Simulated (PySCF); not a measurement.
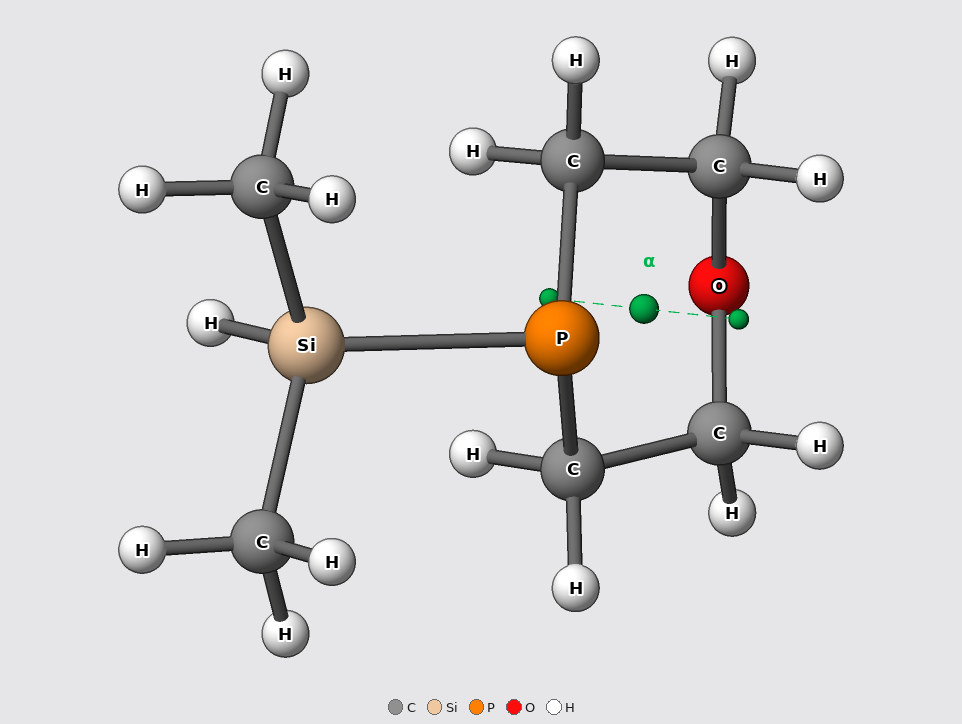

The small points mark where nucleus-independent chemical shifts (NICS) were computed: at the centre of each lettered ring and 1 Å above and below it. The geometry was computed by an optimisation with GFN2-xTB. No frequency run is at hand to confirm it as a minimum. Method: GIAO PBE0/pcSseg-1 NMR shielding, non-relativistic, gas phase (PySCF 2.14.0).

Give NICS(0), NICS(1) and the out-of-plane component NICS(1)zz for each ring (means of the two sides).

```
ring  members  NICS(0)  NICS(1)  NICS(1)zz
   α     C4OP     −2.6     −2.0        4.0
```

Values in ppm.

### What do the values say about the ring currents?

Ring α: weak, as in a non-aromatic ring. NICS is one index among several.

The geometry is semi-empirical. Around P, Si such bond lengths and angles can be off by a tenth of an ångström or more and by several degrees, and values that hang on the shape move with them.

Time and hardware: the PBE0/pcSseg-1 NMR shielding run behind this (24 atoms in its input) took 59 s on one thread of Arm Neoverse V2, with a peak memory of 1.1 GiB. The host was shared, so the time is rough.
